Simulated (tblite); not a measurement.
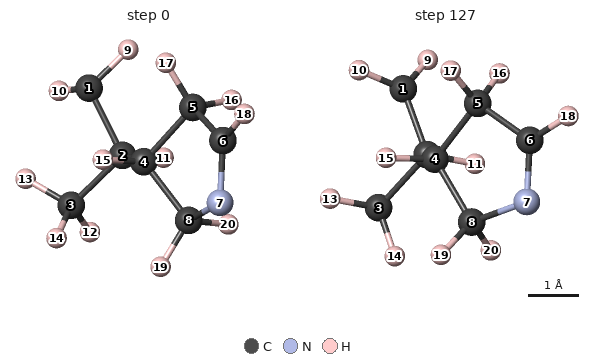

The structure of C₇H₁₂N (multiplicity 2) before (left) and after (right) a relaxation, at one scale.

The picture is a ball-and-stick view, seen from a free direction.

Level of theory: GFN2-xTB geometry optimisation, gas phase (tblite). 

What changed between the two?

Over 127 geometry steps the energy falls by 27.2 kcal/mol. H14 moves most after the best rigid fit: 1.15 Å. Largest moves by element: H 1.15 Å, C 0.49 Å, N 0.29 Å. Among the contacts that change: C1–C2 1.537 → 1.475 Å, C2–C4 1.486 → 1.544 Å, C1–H9 1.129 → 1.072 Å, C1–H10 1.113 → 1.073 Å. Among the angles between lasting bonds that change: C2–C1–H10 106.2° → 119.6°, C2–C1–H9 108.6° → 121.9°, H9–C1–H10 108.2° → 118.4°. Among other motions, torsion angles change about C2–C3 by about 60°.

Timing: the GFN2-xTB geometry optimisation behind this (20 atoms in its input) took 0.9 s of wall time on one thread of Arm Neoverse V1, with a peak memory of 0.18 GiB. The host was shared, so the time is rough.
